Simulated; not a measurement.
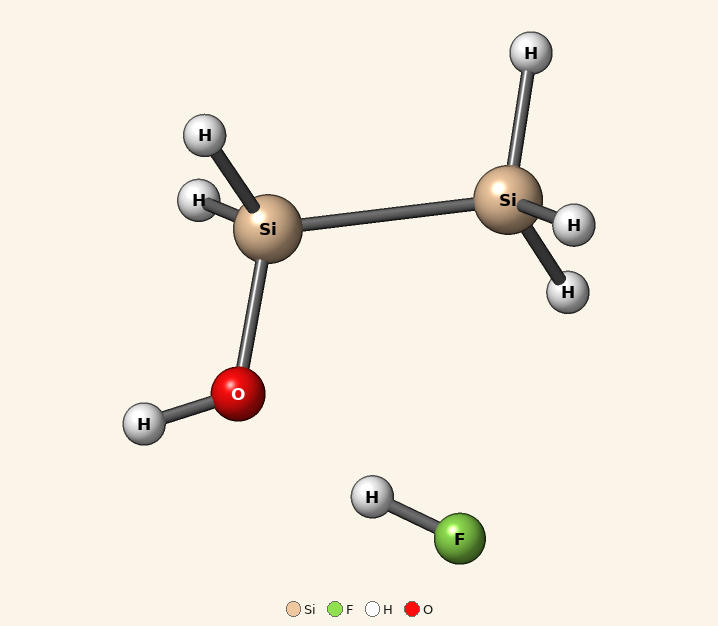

Sticks follow a distance rule. Harmonic vibrations computed with RKS PBE0-D4/def2-TZVP at a stationary point of the same level.

Question: Is this a minimum or a saddle point?

Answer: A minimum: no imaginary frequency, and the lowest mode lies at 31 cm⁻¹.

Question: How many vibrational modes are there, and where do they lie?

Answer: 27 modes: 31, 48, 137, 155, 170, 267, 359, 414, 515, 613, 668, 729, 743, 819, 835, 906, 929, 935, 963, 995, 2200, 2205, 2214, 2242, 2254, 3653, 3908 cm⁻¹.

Time and hardware: the PBE0-D4/def2-TZVP vibrational analysis behind this (11 atoms in its input) needed 90 s (wall time) on 4 threads of Arm Neoverse V2. The host was shared, so the time is rough. The program was a development build.
